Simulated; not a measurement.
## Electronic structure of CH$_{4}$Cl$_{2}$FNOW in real space

```yaml
atoms:
  - { symbol: C, position_ang: [1.0139, -1.6188, -0.4392] }
  - { symbol: N, position_ang: [0.2281, -0.4680, -0.2469] }
  - { symbol: W, position_ang: [-0.4586, 1.1034, 0.0368] }
  - { symbol: O, position_ang: [-1.9019, 0.5788, 1.0899] }
  - { symbol: F, position_ang: [-0.7911, 1.4336, -1.7598] }
  - { symbol: Cl, position_ang: [-1.1310, 3.3592, 0.3475] }
  - { symbol: Cl, position_ang: [1.4335, 1.6941, 1.1912] }
  - { symbol: H, position_ang: [1.1642, -1.8105, -1.5064] }
  - { symbol: H, position_ang: [1.9926, -1.4727, 0.0341] }
  - { symbol: H, position_ang: [0.5381, -2.4960, 0.0115] }
  - { symbol: H, position_ang: [-2.0223, -0.3600, 1.2619] }
```

Geometry: PBE0-D4/def2-TZVP; core potentials replace the inner electrons of W.

Theory: RKS PBE0-D4/def2-TZVPP.

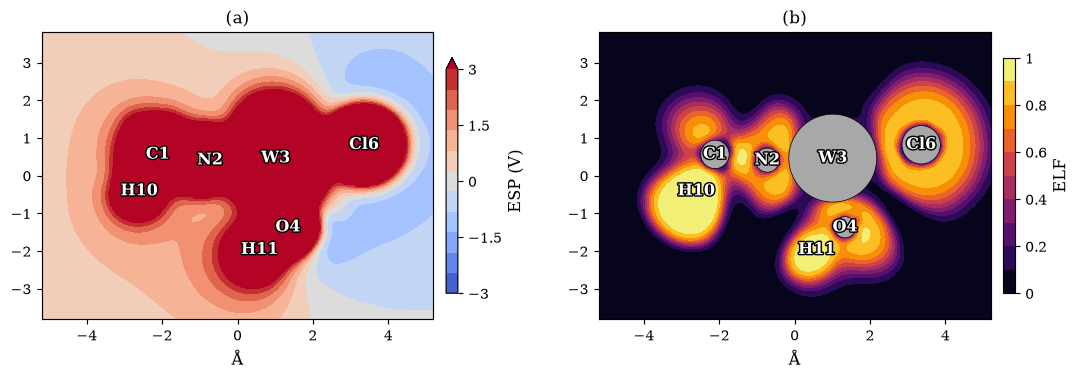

Figure 1. (a) molecular electrostatic potential; (b) ELF on the plane of atoms N2, W3 and O4. Grey discs cover the atomic cores in the ELF map.

Question: Interpret the plot.

Answer: The section cuts through C, N, W, O, Cl and H sites. W3···H11 (2.47 Å): the ELF climbs to about 0.95 towards the hydrogen. C–N (1.41 Å): the ELF peaks at about 0.95 between the atoms (a covalent bond). W–N (1.74 Å): the ELF peaks at about 0.75 in the valence shell of N, 0.5 Å from its nucleus, and drops to about 0.30 between the two atoms. W–O (1.86 Å): the ELF peaks at about 0.85 in the valence shell of O, 0.5 Å from its nucleus, and drops to about 0.30 between the two atoms. O–H (0.96 Å): the ELF climbs to about 1 towards the hydrogen; an ordinary covalent bond to hydrogen. In this plane, outside the dense part of the molecule, the potential is most negative (−1.1 V) near Cl6.

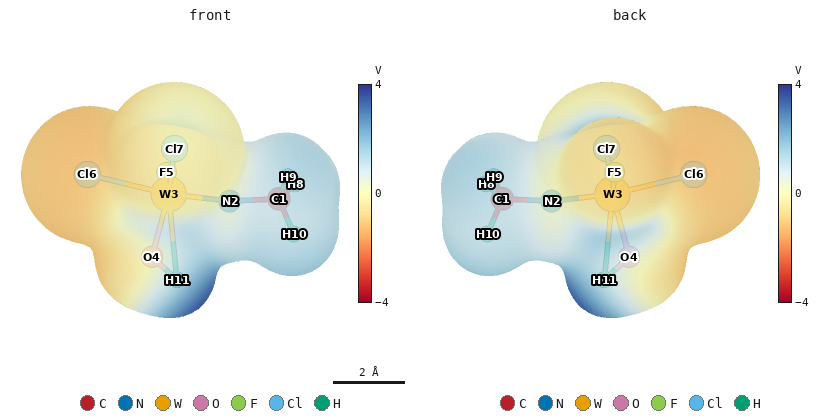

Figure 2. The molecular electrostatic potential painted on the density surface at 0.002 e/bohr³, seen from the front and from behind; red is negative and blue positive.

Question: Describe the electrostatic potential map.

Answer: The most negative region (about −1.2 V) lies over W3, F5 and Cl6, the most positive (about +3.4 V) over H11.

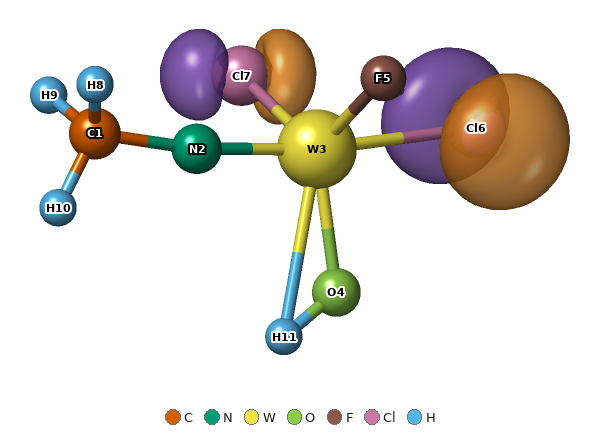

Figure 3. The HOMO at ±0.2 Å⁻³ᐟ² (orange and purple are the two phases), seen at an oblique angle.

Question: Describe this orbital and give its energy.

Answer: It lies mainly on Cl6 (about 75 %) and Cl7 (about 20 %); largely a lone pair of Cl6. Its energy is −8.11 eV.

The PBE0-D4/def2-TZVPP single point behind this (11 atoms in its input) took 13 s (wall time) on one NVIDIA H100 GPU, with 2 threads of AMD EPYC 7R13. Launch command: `dft run in.yaml --threads 2 --pin off --events-out ev --progress --plain --max-ram 32768MiB --backend cuda --devices 0, --max-vram 18GiB`. The host and GPU were shared, so the time is rough. The program was a development build.
